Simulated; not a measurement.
A series of calculations on WHBrCl$_{5}$F

## 1. Relaxation

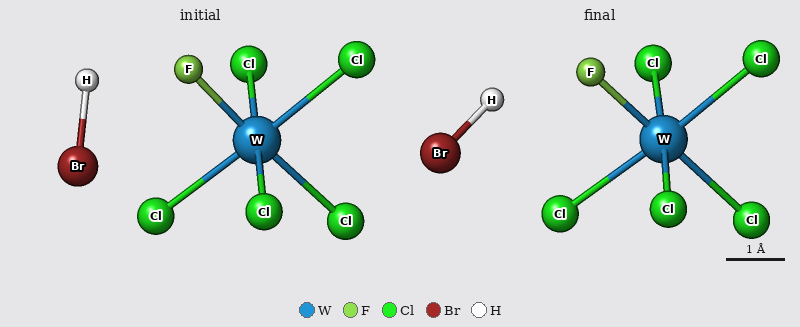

The structure of WHBrCl5F before (left) and after (right) a relaxation, at one scale.

Style: ball-and-stick. Shown from a free direction.

The run was meant to prepare an end point of a later path (reaction) calculation, from a guessed geometry; whether the relaxed structure still is that end point isn't judged here.

All numbers below come from RKS PBE/def2-SVP.

The input:
```yaml
crystal:
  periodic: [false, false, false]
  atoms:
    - { symbol: W, position_ang: [-0.069275, -0.061128, -0.24757] }
    - { symbol: F, position_ang: [0.090215, 0.115776, 1.608978] }
    - { symbol: Cl, position_ang: [2.221696, -0.069264, -0.508899] }
    - { symbol: Cl, position_ang: [-0.103974, 2.227523, -0.528927] }
    - { symbol: Cl, position_ang: [-2.377207, -0.078725, 0.088341] }
    - { symbol: Cl, position_ang: [-0.059123, -2.367097, 0.106247] }
    - { symbol: Cl, position_ang: [-0.360518, -0.383656, -2.522541] }
    - { symbol: Br, position_ang: [2.104754, 2.163456, 1.940301] }
    - { symbol: H, position_ang: [1.300531, 1.314813, 2.884169] }
basis:
  gaussian: { orbitals: def2-SVP }
hamiltonian:
  xc: pbe
relax:
  f_tol: 0.03
  max_steps: 50
```

Run as
```bash
dft run input.yaml --threads 4 --pin off --max-ram 5120MiB --backend cpu --events-out ev --progress --plain --runs-dir out
```

Question: Summarise the run.

Answer: The atom that moves furthest after the best rigid fit is Br8 (0.81 Å). By element the largest moves are Br 0.81 Å, H 0.34 Å, W 0.14 Å, Cl 0.12 Å, F 0.07 Å. Among the contacts that change: Cl3–Br8 3.316 → 4.119 Å, Cl4–Br8 3.314 → 4.114 Å, Br8–H9 1.503 → 1.439 Å, W1–F2 1.872 → 1.903 Å. Bond angles that change, for instance: F2–W1–Cl3 91.6° → 88.1°, F2–W1–Cl7 176.5° → 180.0°. After 9 accepted moves (10 points after the start) the energy has fallen by 0.358 eV. Largest force component: 1.5 eV/Å at the start, 0.0075 eV/Å at the end. The line search rejected the trial step at point 8 of the run, counted from 0. Cost: 18 s on 4 threads of AMD EPYC 9R45 96-Core Processor (Zen 5), on a shared host, peak memory 0.35 GiB.

## 2. Relaxation

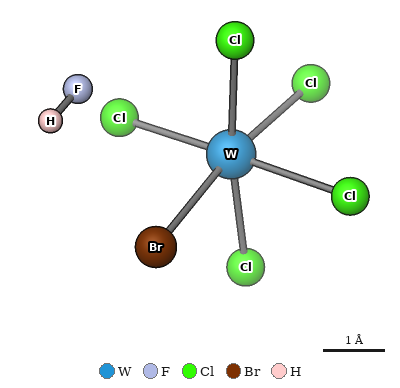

This is the input geometry for a relaxation of WHBrCl₅F. Style: ball-and-stick. Shown at a tilt.

The run was meant to prepare an end point of a later path (reaction) calculation, from a guessed geometry; whether the relaxed structure still is that end point isn't judged here.

The calculation used RKS PBE/def2-SVP.

Input
```yaml
crystal:
  periodic: [false, false, false]
  atoms:
    - { symbol: W, position_ang: [0.384079, 0.381595, -0.354834] }
    - { symbol: F, position_ang: [-0.336139, -0.287811, 2.564382] }
    - { symbol: Cl, position_ang: [2.447241, 0.189421, -1.441931] }
    - { symbol: Cl, position_ang: [0.17466, 2.46693, -1.403717] }
    - { symbol: Cl, position_ang: [-1.754968, 0.673134, 0.447719] }
    - { symbol: Cl, position_ang: [0.693836, -1.734998, 0.492334] }
    - { symbol: Cl, position_ang: [-0.582316, -0.591892, -2.251221] }
    - { symbol: Br, position_ang: [1.638573, 1.597545, 1.50602] }
    - { symbol: H, position_ang: [0.082133, 0.167777, 3.26135] }
basis:
  gaussian: { orbitals: def2-SVP }
hamiltonian:
  xc: pbe
relax:
  f_tol: 0.03
  max_steps: 50
```

Launched with:
```bash
dft run input.yaml --threads 4 --pin off --max-ram 5120MiB --backend cpu --events-out ev --progress --plain --runs-dir out
```

> Predict the outcome.

The energy falls by 10.2 kcal/mol in 9 accepted moves (11 points after the start). The largest force component goes from 0.67 to 0.0083 eV/Å. The line search rejected the trial steps at points 7, 10 of the run, counted from 0. The forces were under the threshold at step 9 (counted from 0), but the run went on from there. F2 moves most after the best rigid fit: 0.76 Å. By element the largest moves are F 0.76 Å, H 0.22 Å, Br 0.20 Å, W 0.18 Å, Cl 0.15 Å. Near-neighbour distances that change, for instance: W1–F2 3.080 → 4.015 Å, W1–Br8 2.552 → 2.524 Å, W1–Cl3 2.340 → 2.324 Å, F2–H9 0.932 → 0.940 Å. Bond angles that change, for instance: Cl5–W1–Br8 98.2° → 89.9°, Cl7–W1–Br8 172.7° → 179.4°, Cl3–W1–Cl5 172.4° → 178.7°.

History of the run:

```
step  E − E(0), kcal/mol  largest force component, eV/Å      note
   0                0.00                         0.6688          
   1               -4.76                         1.0852          
   2               -7.57                         0.9899          
   3               -8.42                         1.4548          
   4               -9.63                         1.1125          
   5              -10.11                         0.0648          
   6              -10.11                         0.0636          
   7               -9.67                         1.0328  rejected
   8              -10.18                         0.0450          
   9              -10.19                         0.0101          
  10              -10.16                         0.1211  rejected
  11              -10.19                         0.0083
```

The structure at the end:

```xyz
9

W     0.4069    0.4145   -0.5300
F    -0.4593   -0.4295    3.2981
Cl    2.5135    0.2074   -1.4889
Cl    0.2085    2.5116   -1.5116
Cl   -1.6753    0.6699    0.4369
Cl    0.6536   -1.6589    0.4572
Cl   -0.5579   -0.5669   -2.3942
Br    1.4712    1.4995    1.4851
H     0.1857    0.2140    3.0675
```

The end point in the same view:

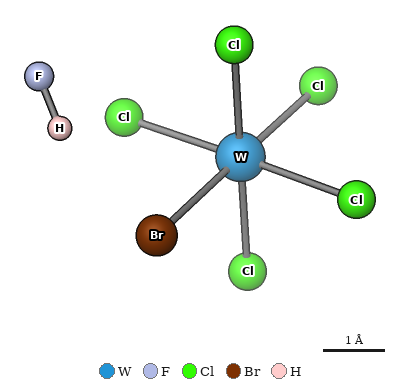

Limits of the set-up: the start holds two separate molecules, 2.7 Å apart at their closest, whose relative position is a soft coordinate and is computed without a dispersion correction.

## 3. Path

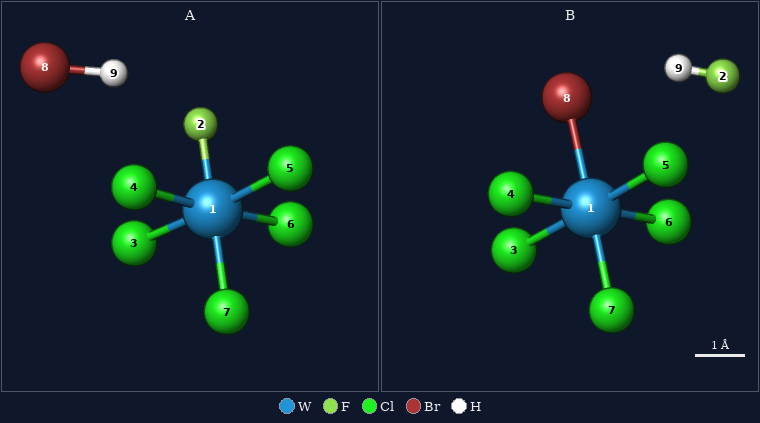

The two relaxed end points of a path for WHBrCl₅F. A ball-and-stick model, seen from a free direction.

Computed with RKS PBE/def2-SVP.

Settings: 7 movable images; climbing image; force threshold 0.05 eV/Å; iteration limit 60.

Start:
```xyz
9

W    -0.1544   -0.1532   -0.3194
F     0.1041    0.1221    1.5460
Cl    2.1478   -0.1563   -0.5577
Cl   -0.1820    2.1470   -0.5748
Cl   -2.4398   -0.1357    0.0710
Cl   -0.1140   -2.4352    0.0884
Cl   -0.4665   -0.4860   -2.5721
Br    2.4304    2.4925    2.5844
H     1.4215    1.4665    2.5544
```

End:
```xyz
9

W     0.3580    0.3661   -0.5386
F    -0.2823   -0.2591    3.3750
Cl    2.4078    0.1124   -1.6034
Cl    0.0887    2.4023   -1.6259
Cl   -1.6675    0.6686    0.5300
Cl    0.6756   -1.6459    0.5501
Cl   -0.7045   -0.7250   -2.2850
Br    1.5276    1.5697    1.3465
H     0.3438    0.3726    3.0712
```

### Predict the minimum-energy path and its barrier.

Forward barrier 1.14 eV, backward barrier 0.59 eV, with image 4 at the top; the reaction energy is +0.55 eV. Image 1 lies below both ends, at 0.00 eV, which points to an intermediate minimum that so few images don't resolve. Breaking: Br8–H9 (1.44 → 1.65 at the top → 2.41 Å), W1–F2 (1.90 → 2.15 at the top → 4.01 Å). Forming: F2–H9 (2.14 → 1.19 at the top → 0.94 Å), W1–Br8 (4.70 → 3.12 at the top → 2.52 Å). The band is converged. At the top, the vibrational analysis gives one imaginary mode (222i cm⁻¹), as a transition state must have.

Energies of the converged images:

| image | path (Å) | E (eV) |
| --- | --- | --- |
| 0 | 0.00 | 0.000 |
| 1 | 0.86 | -0.004 |
| 2 | 1.72 | 0.085 |
| 3 | 2.59 | 0.571 |
| 4 | 3.45 | 1.141 |
| 5 | 4.52 | 1.072 |
| 6 | 5.59 | 0.705 |
| 7 | 6.67 | 0.562 |
| 8 | 7.75 | 0.551 |

The geometry at the top of the path:

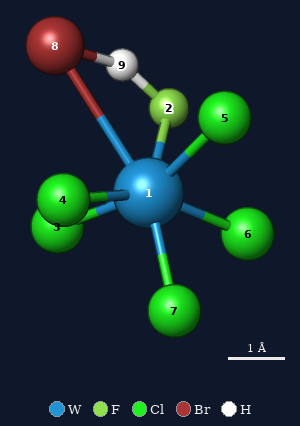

The run took 4.6 min on 4 threads of AMD EPYC 9R45 96-Core Processor (Zen 5), on a shared host, peak memory 0.38 GiB.
